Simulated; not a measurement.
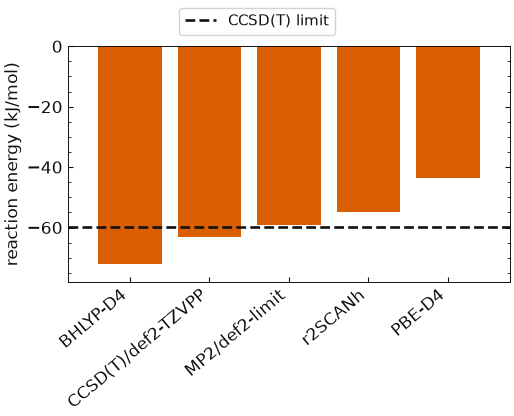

Electronic reaction energy of CH₅FSSi (FCS[SiH3]) + SnHOCl ([OH][Sn][Cl]) [singlet] → SnSiH₃OCl ([SiH3][O][Sn][Cl]) [singlet] + CH₃FS (FCS) (SMILES in brackets) at several levels (functionals in def2-TZVPP unless a basis is named), isolated molecules at PBE0-D4 triple-zeta geometries, minima by their frequencies, no zero-point or thermal terms. The line is frozen-core CCSD(T) at the basis limit (MP2 extrapolated from triple and quadruple zeta, plus CCSD(T) less MP2 in a smaller set). No dispersion term is added to r2SCANh. The distance of CCSD(T)/def2-TZVPP to the limit includes basis error. Core potentials past Kr.

What do zero-point energy and temperature add?

Zero-point change −3.8 kJ/mol; at 298.15 K and 1 bar the CCSD(T) limit plus thermal terms gives an enthalpy of reaction of −63.3 and a free energy of −64.3 kJ/mol (harmonic PBE0-D4 modes, ideal gas).

What range do the values span, the line included?

From −72.2 kJ/mol (BHLYP-D4) to −43.6 kJ/mol (PBE-D4).

Known limits of this run: outer-core shells are correlated without core-valence functions, which makes the correlated values less sure; spin-orbit coupling is left out, and with Sn it can shift these values; one conformer of each flexible molecule.
